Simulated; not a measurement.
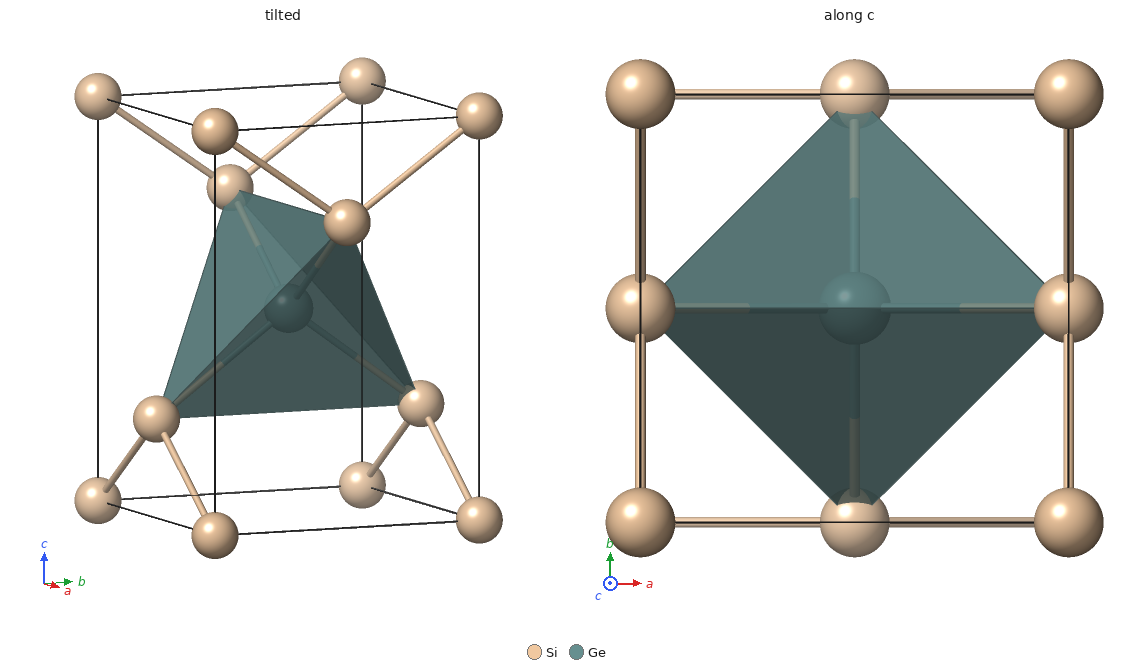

We look at a polyhedral model of the crystal slightly off an axis and along the c axis. Lines trace the edges of the conventional unit cell.

Si$_{3}$Ge, space group P-4m2 (No. 115), a = 4.039 Å, b = 4.039 Å, c = 5.696 Å, α = 90.00°, β = 90.00°, γ = 90.00°. The initial geometry was a structure type filled with these elements by a generator (whether the compound takes this form wasn't checked). The cell was then strained or its atoms displaced on purpose. An electronic-structure calculation with the program was run on it.

This one geometry was computed with an electronic-structure code (DFT, plane waves, PAW) at three levels of theory: PBE, r2SCAN and HSE06. It was relaxed with r2SCAN and then strained.

> Which level gives the highest pressure at this volume, and what does that say about its equilibrium volume?

Highest: PBE (-6.1 GPa), which points to the largest equilibrium volume. Lowest, with the smallest volume: r2SCAN (-8.1 GPa) and HSE06 (-8.1 GPa). Levels within 0.5 GPa of each other can't be told apart.

> How does the band gap change with the level of theory?

PBE: a gap of 0.58 eV, indirect; r2SCAN: a gap of 0.76 eV, indirect; HSE06: a gap of 1.13 eV, indirect.

> Collect the results in a table.

| level | cutoff (eV) | k-mesh of the run's cell | gap (eV) | pressure (GPa) |
| --- | --- | --- | --- | --- |
| PBE | 420 | 6×6×6 | 0.58 | -6.1 |
| r2SCAN | 500 | 6×6×6 | 0.76 | -8.1 |
| HSE06 | 420 | 4×4×4 | 1.13 | -8.1 |

Gaps are taken on the k-mesh, the band path or extra points of each run.

Wall-clock times with 4 atoms in the input: PBE single point, 4.4 s; r2SCAN single point, 9.3 s; HSE06 single point, 70 s. They ran on 4 threads (processor not recorded). The times give a sense of scale, and aren't a controlled comparison. The program was a development build.
